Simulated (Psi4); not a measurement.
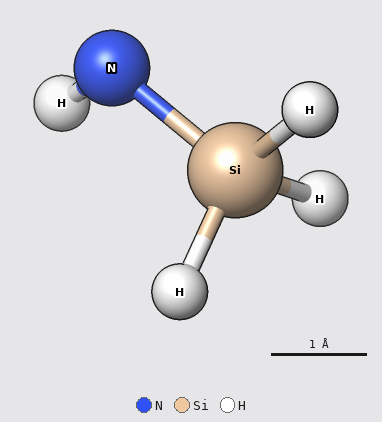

Fig. 1: The input geometry (ball-and-stick view, seen at a tilt).

## Run report: SiNH4, single-point calculation

System: SiNH4, multiplicity 4.
Method: B2PLYP/def2-TZVP, UKS (Psi4 1.11).

The geometry is that of the parent species in another charge or spin state. The geometry comes from this level: PBE0-D4/def2-TZVP.

### Input (calc.dat)
```
memory 1.6 GB

molecule geom {
  0 4
  N
  Si 1 R2
  H 1 R3 2 A3
  H 2 R4 1 A4 3 D4
  H 2 R5 4 A5 1 D5
  H 2 R6 4 A6 5 D6

  R2 = 1.752625
  R3 = 1.022911
  A3 = 111.89876
  R4 = 1.491108
  A4 = 110.76314
  D4 = 54.98538
  R5 = 1.491394
  A5 = 108.64961
  D5 = 119.7997
  R6 = 1.481361
  A6 = 109.53092
  D6 = 119.61475
  units angstrom
  symmetry c1
  no_reorient
  no_com
}

set basis def2-TZVP
set reference uks
set puream true
set e_convergence 1e-09
set d_convergence 1e-08
set scf_type pk
set dft_radial_points 99
set dft_spherical_points 590
set num_frozen_docc 6
set maxiter 200

energy('b2plyp')
```

Hardware: 1 thread of Intel Xeon (Sapphire Rapids), 128 GiB of memory available, shared host.

Command:
```bash
psi4 -i calc.dat -o calc.out -n 1
```

### The program's output
```
Psi4 1.11 release

  Memory set to   1.490 GiB by Python driver.

   => Loading Basis Set <=

    Name: DEF2-TZVP
    Role: ORBITAL
    Keyword: BASIS

         ---------------------------------------------------------
                                   SCF
                              UKS Reference
                        1 Threads,   1525 MiB Core
         ---------------------------------------------------------

  ==> Geometry <==

    Molecular point group: c1
    Full point group: C1

    Geometry (in Angstrom), charge = 0, multiplicity = 4:

       Center              X                  Y                   Z               Mass
    ------------   -----------------  -----------------  -----------------  -----------------
         N           -0.000584844301    -0.021030385374    -1.205447835642    14.003074004430
         SI          -0.000584844301    -0.021030385374     0.547177164358    27.976926534650
         H           -0.000584844301     0.928071781891    -1.586960600846     1.007825032230
         H           -1.142496917444     0.778979372363     1.075783135190     1.007825032230
         H            1.272133318162     0.584535334387     1.034757620513     1.007825032230
         H           -0.104690419038    -1.415585634223     1.035857120503     1.007825032230

  Running in c1 symmetry.

  Rotational constants: A =      2.49779  B =      0.44813  C =      0.43841 [cm^-1]
  Rotational constants: A =  74881.94141  B =  13434.67395  C =  13143.30934 [MHz]
  Nuclear repulsion =   56.674420389990779

  Charge       = 0
  Multiplicity = 4
  Electrons    = 25
  Nalpha       = 14
  Nbeta        = 11

  ==> Algorithm <==

  SCF Algorithm Type is PK.
  DIIS enabled.
  MOM disabled.
  Fractional occupation disabled.
  Guess Type is SAD.
  Energy threshold   = 1.00e-09
  Density threshold  = 1.00e-08
  Integral threshold = 1.00e-12

  ==> Primary Basis <==

  Basis Set: DEF2-TZVP
    Blend: DEF2-TZVP
    Number of shells: 40
    Number of basis functions: 92
    Number of Cartesian functions: 102
    Spherical Harmonics?: true
    Max angular momentum: 3

  ==> DFT Potential <==

   => LibXC <=

    Version 7.1.2

   => Composite Functional: B2PLYP <=

    B2PLYP Double Hybrid Exchange-Correlation Functional

    Deriv               =              1
    GGA                 =           TRUE
    Meta                =          FALSE

    Exchange Hybrid     =           TRUE
    MP2 Hybrid          =           TRUE

   => Exchange Functionals <=

    0.4700     XC_GGA_X_B88

   => Exact (HF) Exchange <=

    0.5300               HF

   => Correlation Functionals <=

    0.7300     XC_GGA_C_LYP

   => MP2 Correlation <=

    0.2700       MP2

   => LibXC Density Thresholds  <==

    XC_GGA_C_LYP:  1.00E-14
    XC_GGA_X_B88:  1.00E-15

   => Molecular Quadrature <=

    Radial Scheme          =       TREUTLER
    Pruning Scheme         =           NONE
    Nuclear Scheme         =       TREUTLER

    Blocking Scheme        =         OCTREE
    BS radius alpha        =              1
    Pruning alpha          =              1
    Radial Points          =             99
    Spherical Points       =            590
    Total Points           =         336195
    Total Blocks           =           2468
    Max Points             =            256
    Max Functions          =             92
    Weights Tolerance      =       1.00E-15

  ==> Integral Setup <==

  Using in-core PK algorithm.
   Calculation information:
      Number of atoms:                   6
      Number of AO shells:              40
      Number of primitives:             71
      Number of atomic orbitals:       102
      Number of basis functions:        92

      Integral cutoff                 1.00e-12
      Number of threads:                 1

  Performing in-core PK
  Using 18305562 doubles for integral storage.
  We computed 327722 shell quartets total.
  Whereas there are 336610 unique shell quartets.

  ==> DiskJK: Disk-Based J/K Matrices <==

    J tasked:                  Yes
    K tasked:                  Yes
    wK tasked:                  No
    Memory [MiB]:              546
    Schwarz Cutoff:          1E-12

  Cached 50.0% of DFT collocation blocks in 0.373 [GiB].

  Minimum eigenvalue in the overlap matrix is 2.3936877311E-03.
  Reciprocal condition number of the overlap matrix is 4.3375202384E-04.
    Using symmetric orthogonalization.

  ==> Pre-Iterations <==

  SCF Guess: Superposition of Atomic Densities via on-the-fly atomic UHF (no occupation information).

   -------------------------
    Irrep   Nso     Nmo
   -------------------------
     A         92      92
   -------------------------
    Total      92      92
   -------------------------

  ==> Iterations <==

                        Total Energy        Delta E     RMS |[F,P]|

   @UKS iter SAD:  -345.65191930819185   -3.45652e+02   0.00000e+00
   @UKS iter   1:  -345.94802003361519   -2.96101e-01   5.34649e-03 DIIS/ADIIS
   @UKS iter   2:  -345.89710351809043    5.09165e-02   6.57307e-03 DIIS/ADIIS
   @UKS iter   3:  -346.09353567214595   -1.96432e-01   7.93454e-04 DIIS/ADIIS
   @UKS iter   4:  -346.10164186834544   -8.10620e-03   7.39826e-04 DIIS/ADIIS
   @UKS iter   5:  -346.10758561000068   -5.94374e-03   2.63797e-04 DIIS/ADIIS
   @UKS iter   6:  -346.11054809107640   -2.96248e-03   1.20267e-04 DIIS/ADIIS
   @UKS iter   7:  -346.11161287737258   -1.06479e-03   5.37673e-05 DIIS
   @UKS iter   8:  -346.11172928101416   -1.16404e-04   1.56239e-05 DIIS
   @UKS iter   9:  -346.11174161448912   -1.23335e-05   8.06268e-06 DIIS
   @UKS iter  10:  -346.11174374327652   -2.12879e-06   3.49838e-06 DIIS
   @UKS iter  11:  -346.11174445552126   -7.12245e-07   1.76798e-06 DIIS
   @UKS iter  12:  -346.11174457062549   -1.15104e-07   5.13598e-07 DIIS
   @UKS iter  13:  -346.11174457764861   -7.02312e-09   2.38797e-07 DIIS
   @UKS iter  14:  -346.11174457928394   -1.63533e-09   8.42090e-08 DIIS
   @UKS iter  15:  -346.11174457953899   -2.55056e-10   2.70957e-08 DIIS
   @UKS iter  16:  -346.11174457956213   -2.31353e-11   1.31472e-08 DIIS
   @UKS iter  17:  -346.11174457956866   -6.53699e-12   5.83664e-09 DIIS
  Energy and wave function converged.

  ==> Post-Iterations <==

   Electrons on quadrature grid:
      Nalpha   =   14.0000003335 ; deviation = 3.335e-07
      Nbeta    =   11.0000000197 ; deviation = 1.974e-08
      Ntotal   =   25.0000003532 ; deviation = 3.532e-07

   @Spin Contamination Metric:   1.310517910E-02
   @S^2 Expected:                3.750000000E+00
   @S^2 Observed:                3.763105179E+00
   @S   Expected:                1.500000000E+00
   @S   Observed:                1.500000000E+00

    Orbital Energies [Eh]
    ---------------------

    Alpha Occupied:

       1A    -67.261629     2A    -15.019598     3A     -5.661091
       4A     -3.918954     5A     -3.913695     6A     -3.913524
       7A     -1.122141     8A     -0.687163     9A     -0.620034
      10A     -0.556896    11A     -0.543611    12A     -0.424536
      13A     -0.419247    14A     -0.097012

    Alpha Virtual:

      15A      0.058596    16A      0.082415    17A      0.084044
      18A      0.102553    19A      0.193290    20A      0.194431
      21A      0.236835    22A      0.245105    23A      0.256396
      24A      0.271843    25A      0.315348    26A      0.316241
      27A      0.358196    28A      0.410784    29A      0.423069
      30A      0.461383    31A      0.472746    32A      0.537215
      33A      0.572559    34A      0.626393    35A      0.663586
      36A      0.905133    37A      0.908535    38A      0.958297
      39A      0.977607    40A      1.027134    41A      1.043062
      42A      1.073433    43A      1.102749    44A      1.125978
      45A      1.142937    46A      1.177748    47A      1.188663
      48A      1.281860    49A      1.308784    50A      1.410383
      51A      1.436342    52A      1.526138    53A      1.571871
      54A      1.586802    55A      1.640499    56A      1.894132
      57A      1.933490    58A      1.938792    59A      1.971246
      60A      1.993757    61A      2.033707    62A      2.077985
      63A      2.104330    64A      2.132715    65A      2.189641
      66A      2.232594    67A      2.337343    68A      2.465430
      69A      2.491208    70A      2.571217    71A      2.646838
      72A      2.833331    73A      2.893595    74A      2.934949
      75A      3.154485    76A      3.905053    77A      3.921350
      78A      4.022324    79A      4.109058    80A      4.243584
      81A      4.344521    82A      4.551455    83A      4.642709
      84A      4.760942    85A      4.862058    86A      4.979301
      87A      5.490636    88A      6.350021    89A      6.368897
      90A      6.693620    91A     11.223482    92A     31.884417

    Beta Occupied:

       1A    -67.260876     2A    -14.965986     3A     -5.660214
       4A     -3.914079     5A     -3.913978     6A     -3.912869
       7A     -0.956186     8A     -0.649991     9A     -0.530043
      10A     -0.418215    11A     -0.415033

    Beta Virtual:

      12A     -0.178391    13A     -0.132978    14A      0.044479
      15A      0.092979    16A      0.102121    17A      0.110634
      18A      0.121955    19A      0.196828    20A      0.201602
      21A      0.262815    22A      0.279762    23A      0.298057
      24A      0.299530    25A      0.330008    26A      0.343422
      27A      0.379946    28A      0.451332    29A      0.462761
      30A      0.477515    31A      0.514191    32A      0.557440
      33A      0.593516    34A      0.658739    35A      0.674569
      36A      0.936414    37A      0.944384    38A      0.964934
      39A      1.021860    40A      1.042561    41A      1.065775
      42A      1.083348    43A      1.107591    44A      1.153392
      45A      1.167284    46A      1.193637    47A      1.207164
      48A      1.306048    49A      1.346662    50A      1.416481
      51A      1.450719    52A      1.578648    53A      1.602943
      54A      1.643453    55A      1.660013    56A      1.923783
      57A      1.945500    58A      1.947890    59A      2.006039
      60A      2.029292    61A      2.074534    62A      2.097398
      63A      2.120264    64A      2.149857    65A      2.267913
      66A      2.280810    67A      2.360066    68A      2.492490
      69A      2.505235    70A      2.610370    71A      2.671449
      72A      2.863590    73A      2.907267    74A      2.941815
      75A      3.189539    76A      4.000693    77A      4.021861
      78A      4.101676    79A      4.177592    80A      4.310633
      81A      4.394182    82A      4.678436    83A      4.786903
      84A      4.878799    85A      4.938011    86A      5.068038
      87A      5.531584    88A      6.350854    89A      6.370761
      90A      6.702762    91A     11.226505    92A     31.930347

    Final Occupation by Irrep:
              A
    DOCC [    11 ]
    SOCC [     3 ]
    NA   [    14 ]
    NB   [    11 ]

  @UKS Final Energy:  -346.11174457956866

   => Energetics <=

    Nuclear Repulsion Energy =             56.6744203899907788
    One-Electron Energy =                -588.8345941896311615
    Two-Electron Energy =                 199.9891803427892967
    DFT Exchange-Correlation Energy =     -13.9407511227176517
    Empirical Dispersion Energy =           0.0000000000000000
    VV10 Nonlocal Energy =                  0.0000000000000000
    Total Energy =                       -346.1117445795687217

  UHF NO Occupations:
  HONO-2 :   12  A 1.0000000
  HONO-1 :   13  A 1.0000000
  HONO-0 :   14  A 1.0000000
  LUNO+0 :   15  A 0.0026149
  LUNO+1 :   16  A 0.0019840
  LUNO+2 :   17  A 0.0012830
  LUNO+3 :   18  A 0.0005169

Computation Completed

Properties will be evaluated at   0.000000,   0.000000,   0.000000 [a0]

Properties computed using the SCF density matrix

 Multipole Moments:

 ------------------------------------------------------------------------------------
     Multipole            Electronic (a.u.)      Nuclear  (a.u.)        Total (a.u.)
 ------------------------------------------------------------------------------------

 L = 1.  Multiply by 2.5417464519 to convert [e a0] to [Debye]
 Dipole X            :         -0.0257325            0.0228268           -0.0029057
 Dipole Y            :         -1.1300817            0.8208267           -0.3092550
 Dipole Z            :         -1.9482972            1.4773552           -0.4709420
 Magnitude           :                                                    0.5634123

 ------------------------------------------------------------------------------------

	total time  =         26 seconds =       0.43 minutes

   => Loading Basis Set <=

    Name: (DEF2-TZVP AUX)
    Role: RIFIT
    Keyword: DF_BASIS_MP2

	 --------------------------------------------------------
	                          DF-MP2
	      2nd-Order Density-Fitted Moller-Plesset Theory
	              UMP2 Wavefunction,   1 Threads

	 --------------------------------------------------------

	 --------------------------------------------------------
	                 NBF =    92, NAUX =   249
	 --------------------------------------------------------
	   CLASS    FOCC     OCC    AOCC    AVIR     VIR    FVIR
	   ALPHA       6      14       8      78      78       0
	    BETA       6      11       5      81      81       0
	 --------------------------------------------------------

	-----------------------------------------------------------
	 ==================> DF-MP2 Energies <====================
	-----------------------------------------------------------
	 Reference Energy          =    -346.1117445795686649 [Eh]
	 Singles Energy            =      -0.0000000000000000 [Eh]
	 Same-Spin Energy          =      -0.0756137110314188 [Eh]
	 Opposite-Spin Energy      =      -0.2601046860624321 [Eh]
	 Correlation Energy        =      -0.3357183970938509 [Eh]
	 Total Energy              =    -346.4474629766625071 [Eh]
	-----------------------------------------------------------
	 ================> DF-SCS-MP2 Energies <==================
	-----------------------------------------------------------
	 SCS Same-Spin Scale       =       0.3333333333333333 [-]
	 SCS Opposite-Spin Scale   =       1.2000000000000000 [-]
	 SCS Same-Spin Energy      =      -0.0252045703438063 [Eh]
	 SCS Opposite-Spin Energy  =      -0.3121256232749186 [Eh]
	 SCS Correlation Energy    =      -0.3373301936187248 [Eh]
	 SCS Total Energy          =    -346.4490747731873626 [Eh]
	-----------------------------------------------------------

    B2PLYP Energy Summary
    ---------------------
    DFT Reference Energy                  =  -346.1117445795686649
    Scaled MP2 Correlation                =    -0.0906439672153398
    @Final double-hybrid DFT total energy =  -346.2023885467839932

	total time  =          0 seconds =       0.00 minutes

    Psi4 run time: 0:00:26.17
```

### Summary

- outcome: converged
- total energy: −346.202389 hartree
- SCF energy: −346.111745 hartree
- basis functions: 92
- ⟨S²⟩: 3.763
- wall time: 28 s
- peak memory: 0.76 GiB
